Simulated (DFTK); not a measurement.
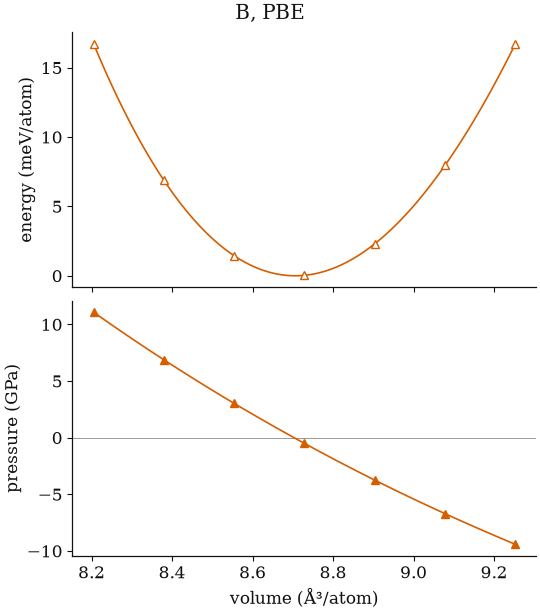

The plot gives the computed energy and pressure against volume for B, space group P4/mmm (No. 123).

Cell as given: a = 2.346 Å, b = 2.346 Å, c = 1.586 Å, α = 90.00°, β = 90.00°, γ = 90.00°; 1 atom.

Method: plane-wave DFT, no spin polarisation; energies at scaled volumes of the given cell, shape and fractions fixed, counted from the fit's minimum, third-order Birch-Murnaghan fit (DFTK 0.8.2). Level: PBE.

| setting | value |
| --- | --- |
| k mesh | 11×11×16 |
| occupations | Fermi–Dirac |
| smearing width | 0.05 eV |
| potentials | dojo.nc.sr.pbe.v0_4_1.standard |
| wave cutoff | 1034 eV |

Q: Give the fitted equation-of-state parameters.

A: A third-order Birch–Murnaghan fit gives V0 = 8.71 Å³/atom, B0 = 170 GPa and B′ = 3.4.

Q: What does the pressure do across the range?

A: It falls from 11.08 GPa at volume 8.2048 Å³/atom to −9.41 GPa at 9.2523 Å³/atom, and changes sign near 8.70 Å³/atom.

Limits of the calculation: shape and atomic fractions are frozen while scaling, which makes layered, chain and framework solids too stiff.

Cost: the PBE equation of state behind this took 7.2 min on one thread of Intel Xeon Platinum 8259CL (Skylake/Cascade Lake). Command: `julia --threads=1 run.jl`. The host was shared with other jobs, which can slow a run.
